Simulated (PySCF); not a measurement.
# C₅H₁₀O₂Si (SMILES C[SiH](C)/C=C/C(=O)O): what the fields show

Input

```
{"job": {"kind": "nmr", "xc": "PBE0", "basis": "pcSseg-1"}, "charge": 0, "multiplicity": 1}
C     -2.186381    -1.381918     0.029556
Si    -1.216321     0.254523    -0.012984
C     -1.813705     1.405735     1.379755
C      0.606320    -0.140139     0.295929
C      1.607785     0.129603    -0.539216
C      3.000106    -0.215478    -0.212097
O      3.377228    -0.755067     0.799108
O      3.851056     0.143358    -1.190438
H     -3.245799    -1.214082    -0.138897
H     -2.081846    -1.878293     0.990426
H     -1.836872    -2.070119    -0.734143
H     -1.356370     0.909026    -1.323828
H     -1.705773     0.936544     2.353942
H     -2.861397     1.662039     1.253768
H     -1.248209     2.332645     1.398315
H      0.882067    -0.627920     1.224947
H      1.461088     0.611875    -1.493372
H      4.758262    -0.096017    -0.945746
```

Launched as:

```sh
OMP_NUM_THREADS=1 python probes_run.py task.json out
```

Geometry: GFN2-xTB.

These are results of PBE0/pcSseg-1, SCF density, gas phase, non-relativistic in PySCF 2.14.0, not measurements.

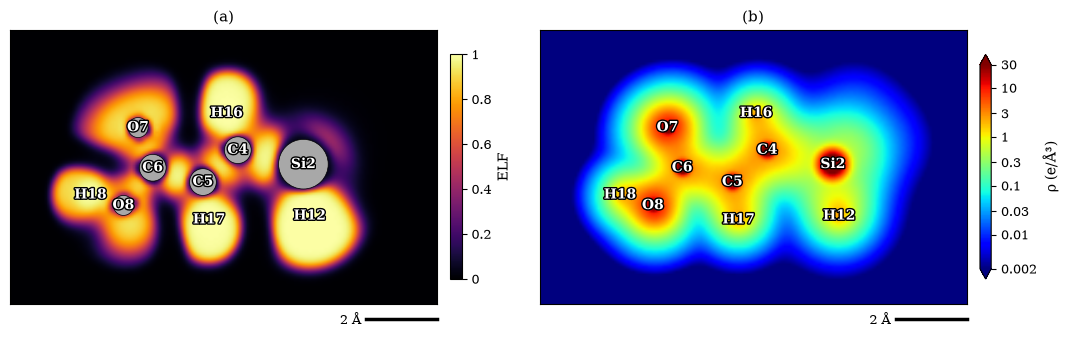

Figure 1. (a) ELF; (b) electron density on the plane of atoms C4, Si2 and H12. Grey discs cover the atomic cores in the ELF map.

### Read the bonding off the picture.

The section cuts through Si, C, O and H sites.
C–O (1.21 Å): the density is about 3.3 e/Å³ at the midpoint; the ELF peaks at about 0.85 between the atoms: a short, multiple covalent bond.
C–C (1.33 Å): ρ is about 2.3 e/Å³ halfway; the ELF peaks at about 0.90 between the atoms (a multiple bond).
C–Si (1.89 Å): ρ at the midpoint is about 0.93 e/Å³; the ELF peaks at about 1 between the atoms (a covalent bond).
O–H (0.97 Å): the density is about 3.7 e/Å³ at the midpoint; the ELF climbs to about 1 towards the hydrogen, as it does in any bond to H: an ordinary covalent bond to hydrogen.
C–O (1.35 Å): ρ is about 2.4 e/Å³ halfway, with its minimum of 2.1 e/Å³ about 0.5 Å from C; the ELF peaks at about 0.90 between the atoms, as expected for a polar covalent bond.
The ELF also peaks beside O8 and O7, away from the bonds: lone-pair regions.

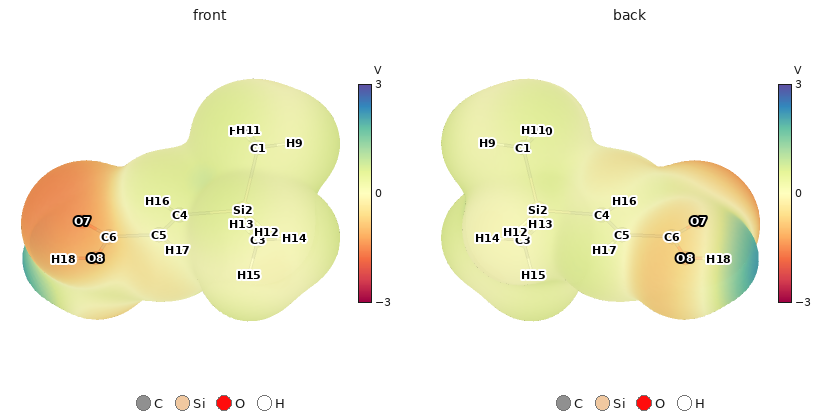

Figure 2. The molecular electrostatic potential painted on the density surface at 0.001 e/bohr³, seen from the front and from behind; red is negative and blue positive.

### Where is the surface potential most negative and most positive?

The most negative region (about −1.5 V) lies over O7, the most positive (about +2.0 V) over H18. O7 is a likely acceptor of a hydrogen bond.

### How polar is the molecule by this calculation?

Its dipole moment is 1.52 D.

The PBE0/pcSseg-1 NMR shielding run behind this (18 atoms in its input) took 1.8 min of wall time on one thread of Intel Xeon at 2.5 GHz, with a peak memory of 0.9 GiB. The host was shared with other jobs, which can slow a run.
